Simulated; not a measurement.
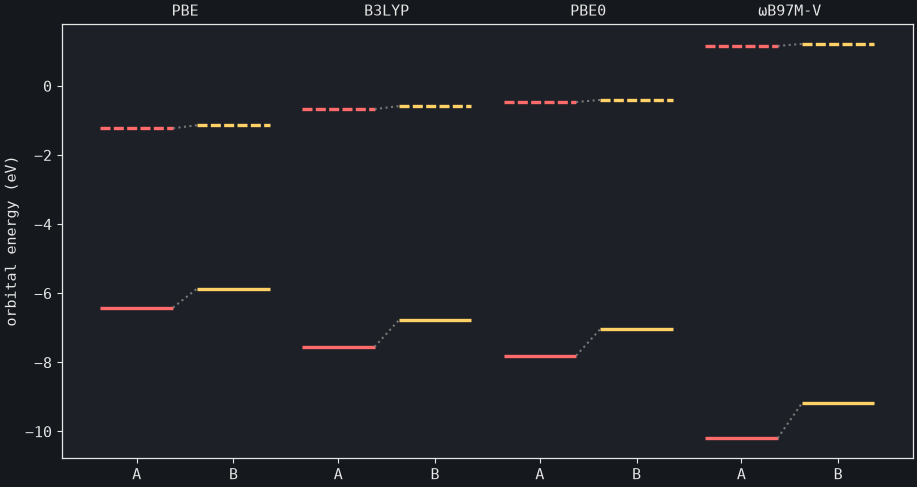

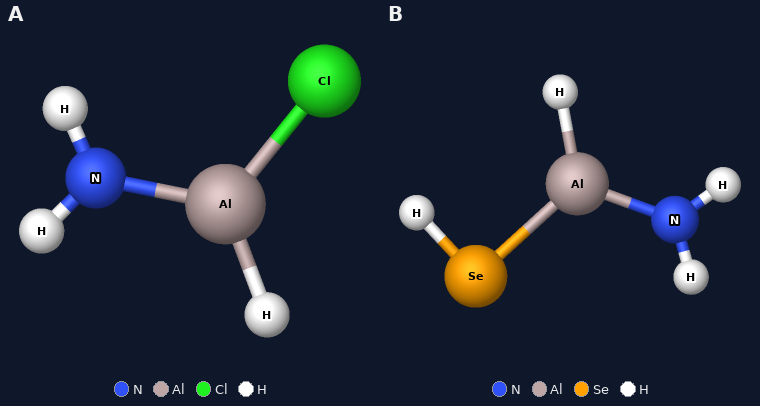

One change: A, AlNH₃Cl (SMILES [NH2][AlH][Cl]), becomes B, AlNH₄Se (SMILES [NH2][AlH][SeH]). Cl on Al is replaced by SeH. HOMO (solid) and LUMO (dashed) computed in def2-TZVPP at PBE0-D4/def2-TZVP geometries, both minima by their frequencies, gas phase. Empty levels above zero depend strongly on the basis.

What does the change do to HOMO and LUMO?

Answer. PBE: the HOMO rises by 0.55 eV, the LUMO rises by 0.09 eV, and the separation goes from 5.19 to 4.73 eV. B3LYP: the HOMO rises by 0.77 eV, the LUMO rises by 0.09 eV, and the separation goes from 6.88 to 6.20 eV. PBE0: the HOMO rises by 0.77 eV, the LUMO rises by 0.06 eV, and the separation goes from 7.34 to 6.63 eV. ωB97M-V: the HOMO rises by 1.01 eV, the LUMO rises by 0.06 eV, and the separation goes from 11.35 to 10.40 eV.

Do the functionals agree on the effect?

Answer. They agree on the direction for both levels; the HOMO shift lies between 0.55 and 1.01 eV and the LUMO shift between 0.06 and 0.09 eV, while the separations themselves differ by up to 6.2 eV between functionals.
